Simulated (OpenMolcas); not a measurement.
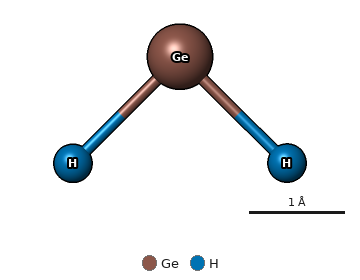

The input geometry (ball-and-stick view, seen on its broad side). Sticks mark near contacts. Bond lengths as drawn: Ge–H 1.59 Å.

# Run report: GeH$_{2}$, excited-state calculation (part 1 of 2)

System: GeH$_{2}$, SMILES [GeH2].
Method: CASSCF/cc-pVDZ (OpenMolcas 26.06).

The geometry comes from this level: PBE0-D4/def2-TZVP.

**Input file**
```
>>> EXPORT MOLCAS_PRINT=2

&gateway
 xbas
 Ge.cc-pVDZ
 H.cc-pVDZ
 End of Basis
 zmat
 Ge1
 H2 1 1.59453
 H3 1 1.594436 2 90.64041
 End of ZMAT
 ricd

&seward

&rasscf
 fileorb=$CurrDir/step2.RasOrb
 spin=1
 nactel=8 0 0
 inactive=13
 ras2=8
 ciroot=5 5 1
 orblisting=Nothing
 orbappear=Compact

&rassi
 nrofjobiphs=1 all
```

Launched with:
```bash
export MOLCAS_MEM=1860
pymolcas step13.inp > step13.log
```

**What the program printed**
```
--- Start Module: gateway ---

                                              &GATEWAY

                       available to each process: 1.9 GB of memory, 1 thread

++    Symmetry information:
      ---------------------

                    Character Table for C1

                             E
                    a        1  x, y, xy, Rz, z, xz, Ry, yz, Rx, I
--

++    Basis set information:
      ----------------------

      Basis set label: GE.CC-PVDZ.....

      Electronic valence basis set:
      ------------------
      Associated Effective Charge  32.000000 au
      Associated Actual Charge     32.000000 au
      Nuclear Model: Point charge

      Shell  nPrim  nBasis  Cartesian Spherical Contaminant
         s      14       5        X
         p      11       4        X
         d       6       2                 X

      Basis set label: H.CC-PVDZ.....

      Electronic valence basis set:
      ------------------
      Associated Effective Charge   1.000000 au
      Associated Actual Charge      1.000000 au
      Nuclear Model: Point charge

      Shell  nPrim  nBasis  Cartesian Spherical Contaminant
         s       4       2        X
         p       1       1        X
--

++    Molecular structure info:
      -------------------------

                    ************************************************
                    **** Cartesian Coordinates / bohr, angstrom ****
                    ************************************************

     Center  Label                x              y              z                     x              y              z
        1      GE1              0.000000       0.000000       0.000000              0.000000       0.000000       0.000000
        2      H2               0.000000       0.000000       3.013225              0.000000       0.000000       1.594530
        3      H3               3.012859       0.000000      -0.033677              1.594336       0.000000      -0.017821

                    ***************************************
                    *    InterNuclear Distances / bohr    *
                    ***************************************

               1 GE1           2 H2            3 H3
    1 GE1      0.000000
    2 H2       3.013225        0.000000
    3 H3       3.013047        4.284966        0.000000

                    *******************************************
                    *    InterNuclear Distances / angstrom    *
                    *******************************************

               1 GE1           2 H2            3 H3
    1 GE1      0.000000
    2 H2       1.594530        0.000000
    3 H3       1.594436        2.267506        0.000000
--

            Nuclear Potential Energy             21.47370184 au

--- Stop Module: gateway /rc=_RC_ALL_IS_WELL_ ---

--- Start Module: seward ---

                                              &SEWARD

                       available to each process: 1.9 GB of memory, 1 thread

               SEWARD will generate:
                  Multipole Moment integrals up to order  2
                  Kinetic Energy integrals
                  Nuclear Attraction integrals (point charge)
                  One-Electron Hamiltonian integrals
                  Velocity integrals
                  Orbital angular momentum around (  0.0400   0.0000   0.0395 )
                  Velocity quadrupole around (  0.0400   0.0000   0.0395 )
                  RI decomposed two-electron repulsion integrals stored Cholesky style
                   - acCD auxiliary basis
                   - CD Threshold:   1.00E-04

                   Integrals are discarded if absolute value <: 1.00E-14
                   Integral cutoff threshold is set to       <: 1.00E-16

            Nuclear Potential Energy             21.47370184 au

      Basis set specifications :
      Symmetry species         a
      Basis functions           37

--- Stop Module: seward /rc=_RC_ALL_IS_WELL_ ---

--- Start Module: rasscf ---

                                              &RASSCF

                       available to each process: 1.9 GB of memory, 1 thread

      Header of the ONEINT file:
      --------------------------

      OrdInt status: non-squared

      Cartesian coordinates in angstrom:
      -----------------------------------------------------
      No.  Label        X            Y            Z
      -----------------------------------------------------
       1   GE1        0.00000000   0.00000000   0.00000000
       2   H2         0.00000000   0.00000000   1.59453000
       3   H3         1.59433640   0.00000000  -0.01782106
      -----------------------------------------------------
      Nuclear repulsion energy =   21.47370184

++    Wave function specifications:
      -----------------------------

      Number of closed shell electrons          26
      Number of electrons in active shells       8
      Max number of holes in RAS1 space          0
      Max nr of electrons in RAS3 space          0
      Number of inactive orbitals               13
      Number of active orbitals                  8
      Number of secondary orbitals              16
      Spin quantum number                      0.0
      State symmetry                             1
--

++    Orbital specifications:
      -----------------------

      Symmetry species                           1
                                                 a
      Frozen orbitals                            0
      Inactive orbitals                         13
      Active orbitals                            8
      RAS1 orbitals                              0
      RAS2 orbitals                              8
      RAS3 orbitals                              0
      Secondary orbitals                        16
      Deleted orbitals                           0
      Number of basis functions                 37
--

++    CI expansion specifications:
      ----------------------------

      Number of CSFs                          1764
      Number of spin combinations             2485
      Number of determinants                  4900
      Number of root(s) required                 5
      Root chosen for geometry opt.              5
      CI roots used                              1     2     3     4     5
      weights                                0.200 0.200 0.200 0.200 0.200
      highest root included in the CI            5
      max. size of the explicit Hamiltonian    200
--

++    Optimization specifications:
      ----------------------------

      RASSCF algorithm: LK RI/DF
      Maximum number of macro iterations       200
      Maximum number of SX iterations          100
      Threshold for RASSCF energy            1.000E-08
      Threshold for max MO rotation          1.000E-01
      Threshold for max BLB element          1.000E-04
      Level shift parameter                  5.000E-01
      Make Quasi-Newton update
--

      The MO-coefficients are taken from the file:
      step2.RasOrb
      Title: RASSCF average (pseudo-natural) orbitals

      Total molecular charge    0.00

      ************************************************************************************************************************
      *                                            Wave function control section                                             *
      ************************************************************************************************************************

                                         RASSCF iterations: Energy and convergence statistics
                                         ----------------------------------------------------

          iter iter root      energy       change     param      element    value   shift minimum  type update hh:mm:ss
 Nr of preliminary CI iterations:   4
      Total energies have been shifted. Add                -2000.00 au
        1   1    5    0   -76.34067923    0.00E+00  -5.34E-04   16  31 1 -2.99E-05   0.00   0.00    SX    NO    0:00:00
        2   1    4    0   -76.34067923   -6.36E-09  -2.23E-04   16  31 1 -3.31E-06   0.00   0.00    SX    NO    0:00:00
        3   1    4    0   -76.34067923   -6.43E-10   1.05E-04   16  32 1 -1.58E-06   0.00   0.00    SX    NO    0:00:00
        4   5    5    0   -76.34068003   -7.96E-07* -1.74E-04   16  31 1  2.45E-05   0.00   0.00    SX    NO    0:00:00
        5   1    4    0   -76.34068003   -3.74E-09  -9.22E-05   15  29 1  3.41E-06   0.00   1.30    QN   YES    0:00:00
      Convergence after  5 iterations
        6   1    4    0   -76.34068003   -4.08E-10  -9.22E-05   15  29 1 -8.74E-07   0.00   1.30    QN   YES    0:00:00

      ************************************************************************************************************************
                                                      Wave function printout:
                       occupation of active orbitals, and spin coupling of open shells (u,d: Spin up or down)
      ************************************************************************************************************************

      Note: transformation to natural orbitals
      has been made, which may change the order of the CSFs.

      printout of CI-coefficients larger than  0.05 for root  1
      energy=   -2076.485989
      conf/sym  11111111     Coeff  Weight
             1  22220000   0.97120 0.94323
             7  22u20d00  -0.07710 0.00595
            18  22202000  -0.09078 0.00824
            20  22200200  -0.06675 0.00446
            32  22ud0ud0  -0.09268 0.00859
            38  2u2d2000   0.06373 0.00406
            60  22020200  -0.07522 0.00566
            72  2ud20ud0  -0.05260 0.00277
            88  20222000  -0.05266 0.00277

      printout of CI-coefficients larger than  0.05 for root  2
      energy=   -2076.402443
      conf/sym  11111111     Coeff  Weight
             2  222ud000   0.95850 0.91871
            10  2u22d000   0.10606 0.01125
            21  2220u0d0  -0.07521 0.00566
            24  2220u00d  -0.05918 0.00350
            41  2u2du0d0   0.09834 0.00967
            61  2202u0d0   0.06943 0.00482
            69  2ud2ud00   0.07390 0.00546
           118  22uudd00  -0.09021 0.00814
           125  2u2ud0d0  -0.07093 0.00503
           157  22u0dud0  -0.05723 0.00328
           215  220ud200  -0.07605 0.00578
           220  220ud020  -0.05468 0.00299
           237  2ududud0  -0.06312 0.00398

      printout of CI-coefficients larger than  0.05 for root  3
      energy=   -2076.336507
      conf/sym  11111111     Coeff  Weight
             6  22u2d000  -0.95528 0.91256
            19  2220ud00  -0.05366 0.00288
            31  22udu0d0  -0.08905 0.00793
            34  22udu00d   0.06738 0.00454
            39  2u2dud00  -0.10787 0.01164
            59  2202ud00  -0.11270 0.01270
            71  2ud2u0d0  -0.11904 0.01417
           121  22uud00d   0.05954 0.00354
           137  2uu2d0d0   0.08021 0.00643
           155  22u0d200  -0.06803 0.00463

      printout of CI-coefficients larger than  0.05 for root  4
      energy=   -2076.281875
      conf/sym  11111111     Coeff  Weight
             1  22220000  -0.07171 0.00514
             4  222u00d0   0.06137 0.00377
             5  222u000d   0.05687 0.00323
            18  22202000  -0.93466 0.87359
            23  22200020   0.07357 0.00541
            26  222000ud   0.05251 0.00276
            38  2u2d2000  -0.11038 0.01218
            58  22022000   0.17712 0.03137
            88  20222000   0.08270 0.00684
           154  22u02d00   0.05361 0.00287
           216  220u20d0  -0.12037 0.01449
           234  2udu2d00  -0.13280 0.01764
           554  22002200   0.05627 0.00317
           575  2ud02ud0   0.05652 0.00320

      printout of CI-coefficients larger than  0.05 for root  5
      energy=   -2076.196586
      conf/sym  11111111     Coeff  Weight
             3  222u0d00  -0.13284 0.01765
             8  22u200d0   0.16932 0.02867
             9  22u2000d   0.08052 0.00648
            28  22ud2000  -0.89759 0.80568
            33  22ud0020   0.10131 0.01026
            36  22ud00ud   0.05048 0.00255
            68  2ud22000   0.27145 0.07368
           156  22u020d0  -0.14712 0.02165
           214  220u2d00  -0.08353 0.00698
           555  22002ud0  -0.06933 0.00481

      Natural orbitals and occupation numbers for root  1
      sym 1:   1.999819   1.981142   1.965869   1.951930   0.032345   0.036909   0.028472   0.003515

      Natural orbitals and occupation numbers for root  2
      sym 1:   1.999802   1.964045   1.944889   1.005544   1.000000   0.037146   0.042532   0.006042

      Natural orbitals and occupation numbers for root  3
      sym 1:   1.999818   1.969573   1.013404   1.929424   1.000000   0.032842   0.045132   0.009807

      Natural orbitals and occupation numbers for root  4
      sym 1:   1.999804   1.952031   1.864852   0.161038   1.952525   0.037224   0.027483   0.005043

      Natural orbitals and occupation numbers for root  5
      sym 1:   1.999819   1.967876   1.015786   1.029860   1.858246   0.030730   0.082669   0.015013

      ************************************************************************************************************************
      *                                                    Final results                                                     *
      ************************************************************************************************************************

++    Final optimization conditions:
      ------------------------------

      Average CI energy                           -2076.34068003
      RASSCF energy for state  5                  -2076.19658553
      Super-CI energy                                -0.00000000
      RASSCF energy change                            0.00000000
      Max change in MO coefficients              -1.512E-04
      Max non-diagonal density matrix element    -9.220E-05
      Maximum BLB matrix element                 -8.736E-07
      (orbital pair  15,  29 in symmetry   1)
      Norm of electronic gradient            5.390E-02
--

      Final state energy(ies):
      ------------------------

::    RASSCF root number  1 Total energy:  -2076.48598939
::    RASSCF root number  2 Total energy:  -2076.40244282
::    RASSCF root number  3 Total energy:  -2076.33650730
::    RASSCF root number  4 Total energy:  -2076.28187513
::    RASSCF root number  5 Total energy:  -2076.19658553
      Von Neumann Entropy (Root   1) =  0.37827

      Mulliken population analysis for root number:  1
      -----------------------------------------------

++    Molecular charges:
      ------------------

      Mulliken charges per centre
      ---------------------------

                GE1     H2      H3
      Total   31.8112  1.0944  1.0944

      N-E      0.1888 -0.0944 -0.0944

      Total electronic charge=   34.000000

      Total            charge=   -0.000000
--

      Expectation values of various properties for root number:  1
      -----------------------------------------------------------
```

Cost: a run of the OpenMolcas calculation behind this (3 atoms in its input) took 5.4 s of wall time on one thread of Intel Xeon Platinum 8259CL (Skylake/Cascade Lake). The host was shared, so the time is rough.
